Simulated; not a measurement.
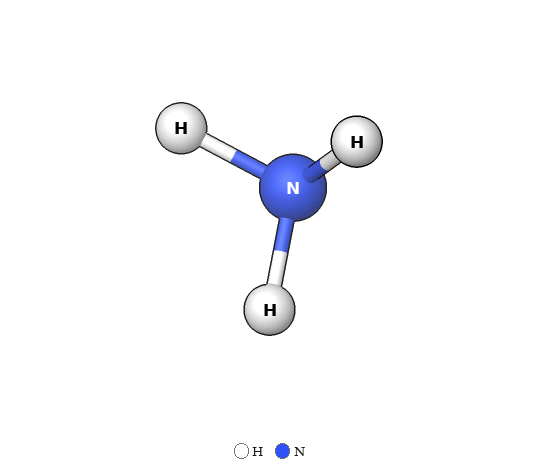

Rendered structure (ball-and-stick style). Every bond is drawn as one stick, whatever its order.

Computed geometry: PBE0-D4/def2-TZVP optimisation.

Give the formula.

NH₃, 4 atoms: 1 nitrogen and 3 hydrogen.

How many atoms are distinct by symmetry?

2: 3 H, 1 N.

Which point group does it belong to?

C3v.

How many bonds of each kind are drawn?

3 N–H. Sticks follow a distance rule.

Timing: the PBE0-D4/def2-TZVP relaxation behind this (4 atoms in its input) took 0.5 s on 8 threads of Arm Neoverse V2. The host was shared, so the time is rough. The program was a development build.
